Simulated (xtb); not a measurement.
**Run report: C3H12ClNOSiTi, molecular dynamics (part 1 of 2)**

System: C3H12ClNOSiTi.
Method: GFN2-xTB (xtb 6.7.1).

The geometry was optimised with GFN2-xTB.

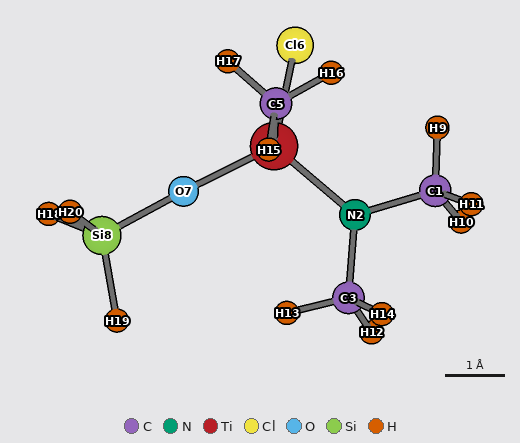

The structure as given in the input (ball-and-stick view, seen at a tilt; atoms are numbered from 1 in the order of the input). Sticks mark near contacts.

### The input (mol.xyz)
```
20
C3H12ClNOSiTi
C     -1.13527     0.20292    -2.33764
N     -0.40991    -0.23705    -1.16311
C      0.65028    -1.16603    -1.49205
Ti    -0.79134     0.37270     0.50300
C      0.27984     2.14612     0.55955
Cl    -2.86020     0.95589     0.74892
O     -0.11183    -0.61428     1.76332
Si     0.82884    -1.30987     2.85638
H     -1.92204     0.90863    -2.04286
H     -1.59994    -0.65088    -2.85775
H     -0.45973     0.70191    -3.05134
H      0.25004    -2.06600    -1.98765
H      1.16834    -1.46301    -0.57335
H      1.37874    -0.70233    -2.17710
H      1.35806     2.00341     0.39992
H     -0.08864     2.85423    -0.19930
H      0.14156     2.60992     1.55036
H     -0.02294    -1.89164     3.90534
H      1.61105    -2.36837     2.18525
H      1.73496    -0.28627     3.41024
```

### File xtb.inp
```
$md
   temp=300
   time=0.2
   step=1
   dump=20
   hmass=1
   shake=0
   nvt=false
$end
```

Machine: 1 thread of Intel Xeon @ 2.50GHz (Skylake/Cascade Lake), 189 GiB of memory available, shared host.

Launch command:
```bash
xtb mol.xyz -I xtb.inp --md > xtb.out
```

### The program's output
```
* xtb version 6.7.1
   ID    Z sym.   atoms
    1    6 C      1, 3, 5
    2    7 N      2
    3   22 Ti     4
    4   17 Cl     6
    5    8 O      7
    6   14 Si     8
    7    1 H      9-20

           -------------------------------------------------
          |                Calculation Setup                |
           -------------------------------------------------

          program call               : xtb mol.xyz -I xtb.inp --md
          coordinate file            : mol.xyz
          omp threads                :                     1

molecular fragmentation (1/2 indicates fragments):
11111222112112111222
# atoms in fragment 1/2:    12     8
 fragment masses (1/2) :      104.96       84.58
CMA distance (Bohr)    :   3.999
constraining FC (au)   :  0.0500

           -------------------------------------------------
          |                 G F N 2 - x T B                 |
           -------------------------------------------------

      * Hamiltonian:
        H0-scaling (s, p, d)           1.850000    2.230000    2.230000
        zeta-weighting                 0.500000
      * Dispersion:
        s8                             2.700000
        a1                             0.520000
        a2                             5.000000
        s9                             5.000000
      * Repulsion:
        kExp                           1.500000    1.000000
        rExp                           1.000000
      * Coulomb:
        alpha                          2.000000
        third order                    shell-resolved
        anisotropic                    true
        a3                             3.000000
        a5                             4.000000
        cn-shift                       1.200000
        cn-exp                         4.000000
        max-rad                        5.000000

          ...................................................
          :                      SETUP                      :
          :.................................................:
          :  # basis functions                  62          :
          :  # atomic orbitals                  59          :
          :  # shells                           31          :
          :  # electrons                        50          :
          :  max. iterations                   250          :
          :  Hamiltonian                  GFN2-xTB          :
          :  restarted?                      false          :
          :  GBSA solvation                  false          :
          :  PC potential                    false          :
          :  electronic temp.          300.0000000     K    :
          :  accuracy                    1.0000000          :
          :  -> integral cutoff          0.2500000E+02      :
          :  -> integral neglect         0.1000000E-07      :
          :  -> SCF convergence          0.1000000E-05 Eh   :
          :  -> wf. convergence          0.1000000E-03 e    :
          :  Broyden damping             0.4000000          :
          :  net charge                          0          :
          :  unpaired electrons                  0          :
          ...................................................

 iter      E             dE          RMSdq      gap      omega  full diag
   1    -27.2208107 -0.272208E+02  0.906E+00    0.75       0.0  T
   2    -27.6787861 -0.457975E+00  0.626E+00    3.74       1.0  T
   3    -27.8243675 -0.145581E+00  0.335E+00    2.97       1.0  T
   4    -27.8569891 -0.326216E-01  0.142E+00    2.32       1.0  T
   5    -27.8523760  0.461307E-02  0.107E+00    2.00       1.0  T
   6    -27.8573909 -0.501487E-02  0.394E-01    2.43       1.0  T
   7    -27.8579477 -0.556850E-03  0.155E-01    2.33       1.0  T
   8    -27.8579877 -0.399761E-04  0.559E-02    2.29       1.0  T
   9    -27.8579962 -0.847525E-05  0.253E-02    2.30       1.0  T
  10    -27.8579964 -0.197037E-06  0.167E-02    2.31       1.3  T
  11    -27.8579976 -0.126891E-05  0.841E-03    2.30       2.7  T
  12    -27.8579981 -0.485972E-06  0.488E-03    2.30       4.6  T
  13    -27.8579982 -0.206465E-07  0.319E-03    2.30       7.0  T
  14    -27.8579982 -0.690060E-07  0.141E-03    2.30      15.9  T
  15    -27.8579982 -0.108628E-07  0.797E-04    2.30      28.0  T
  16    -27.8579982 -0.254374E-08  0.348E-04    2.30      64.2  T

   *** convergence criteria satisfied after 16 iterations ***

         #    Occupation            Energy/Eh            Energy/eV
      -------------------------------------------------------------
         1        2.0000           -1.0448189             -28.4310
       ...           ...                  ...                  ...
        19        2.0000           -0.4133193             -11.2470
        20        2.0000           -0.4118486             -11.2070
        21        2.0000           -0.4085754             -11.1179
        22        2.0000           -0.4074430             -11.0871
        23        2.0000           -0.4063160             -11.0564
        24        2.0000           -0.3733212             -10.1586
        25        2.0000           -0.3577544              -9.7350 (HOMO)
        26                         -0.2732446              -7.4354 (LUMO)
        27                         -0.2634851              -7.1698
        28                         -0.2419862              -6.5848
        29                         -0.2219039              -6.0383
        30                         -0.2139217              -5.8211
       ...                                ...                  ...
        59                          1.3662285              37.1770
      -------------------------------------------------------------
                  HL-Gap            0.0845098 Eh            2.2996 eV
             Fermi-level           -0.3154995 Eh           -8.5852 eV

 SCC (total)                   0 d,  0 h,  0 min,  0.057 sec
 SCC setup                      ...        0 min,  0.000 sec (  0.381%)
 Dispersion                     ...        0 min,  0.000 sec (  0.364%)
 classical contributions        ...        0 min,  0.000 sec (  0.104%)
 integral evaluation            ...        0 min,  0.007 sec ( 11.694%)
 iterations                     ...        0 min,  0.036 sec ( 62.994%)
 molecular gradient             ...        0 min,  0.014 sec ( 23.821%)
 printout                       ...        0 min,  0.000 sec (  0.588%)

         :::::::::::::::::::::::::::::::::::::::::::::::::::::
         ::                     SUMMARY                     ::
         :::::::::::::::::::::::::::::::::::::::::::::::::::::
         :: total energy             -27.607871997310 Eh    ::
         :: gradient norm              0.000105706925 Eh/a0 ::
         :: HOMO-LUMO gap              2.299629389905 eV    ::
         ::.................................................::
         :: SCC energy               -27.857859391340 Eh    ::
         :: -> isotropic ES            0.078031758551 Eh    ::
         :: -> anisotropic ES          0.003897361009 Eh    ::
         :: -> anisotropic XC          0.007831858579 Eh    ::
         :: -> dispersion             -0.015153872207 Eh    ::
         :: repulsion energy           0.249987394030 Eh    ::
         :: add. restraining           0.000000000000 Eh    ::
         :: total charge              -0.000000000000 e     ::
         :::::::::::::::::::::::::::::::::::::::::::::::::::::

           -------------------------------------------------
          |                Property Printout                |
           -------------------------------------------------

    * Orbital Energies and Occupations

         #    Occupation            Energy/Eh            Energy/eV
      -------------------------------------------------------------
         1        2.0000           -1.0448189             -28.4310
       ...           ...                  ...                  ...
        13        2.0000           -0.4739850             -12.8978
        14        2.0000           -0.4677044             -12.7269
        15        2.0000           -0.4663505             -12.6900
        16        2.0000           -0.4625979             -12.5879
        17        2.0000           -0.4598671             -12.5136
        18        2.0000           -0.4392103             -11.9515
        19        2.0000           -0.4133193             -11.2470
        20        2.0000           -0.4118486             -11.2070
        21        2.0000           -0.4085754             -11.1179
        22        2.0000           -0.4074430             -11.0871
        23        2.0000           -0.4063160             -11.0564
        24        2.0000           -0.3733212             -10.1586
        25        2.0000           -0.3577544              -9.7350 (HOMO)
        26                         -0.2732446              -7.4354 (LUMO)
        27                         -0.2634851              -7.1698
        28                         -0.2419862              -6.5848
        29                         -0.2219039              -6.0383
        30                         -0.2139217              -5.8211
        31                         -0.1534076              -4.1744
        32                         -0.1482053              -4.0329
        33                         -0.1470574              -4.0016
        34                          0.0096570               0.2628
        35                          0.0126459               0.3441
        36                          0.0379194               1.0318
       ...                                ...                  ...
        59                          1.3662285              37.1770
      -------------------------------------------------------------
                  HL-Gap            0.0845098 Eh            2.2996 eV
             Fermi-level           -0.3154995 Eh           -8.5852 eV

     #   Z          covCN         q      C6AA      α(0)
     1   6 C        3.832    -0.028    21.051     6.528
     2   7 N        2.591    -0.305    27.875     7.841
     3   6 C        3.804    -0.027    21.052     6.532
     4  22 Ti       3.477     0.791   105.576    25.068
     5   6 C        3.598    -0.255    26.397     7.434
     6  17 Cl       0.760    -0.400   111.966    16.186
     7   8 O        1.497    -0.530    23.695     6.564
     8  14 Si       3.649     0.511    97.257    18.908
     9   1 H        0.924     0.079     1.986     2.204
    10   1 H        0.923     0.050     2.316     2.380
    11   1 H        0.923     0.050     2.320     2.382
    12   1 H        0.923     0.049     2.328     2.386
    13   1 H        0.924     0.075     2.033     2.230
    14   1 H        0.923     0.050     2.314     2.379
    15   1 H        0.924     0.061     2.187     2.313
    16   1 H        0.924     0.063     2.164     2.301
    17   1 H        0.924     0.063     2.169     2.303
    18   1 H        0.916    -0.096     5.412     3.639
    19   1 H        0.914    -0.106     5.774     3.759
    20   1 H        0.915    -0.096     5.423     3.643

 Mol. C6AA /au·bohr⁶  :       5520.148712
 Mol. C8AA /au·bohr⁸  :     200406.473636
 Mol. α(0) /au        :        126.979498

Wiberg/Mayer (AO) data.
largest (>0.10) Wiberg bond orders for each atom

 ---------------------------------------------------------------------------
     #   Z sym  total        # sym  WBO       # sym  WBO       # sym  WBO
```

The xtb run behind this (20 atoms in its input) needed 9.2 s of wall time on one thread of Intel Xeon at 2.5 GHz (Skylake/Cascade Lake). The machine was shared with other jobs.
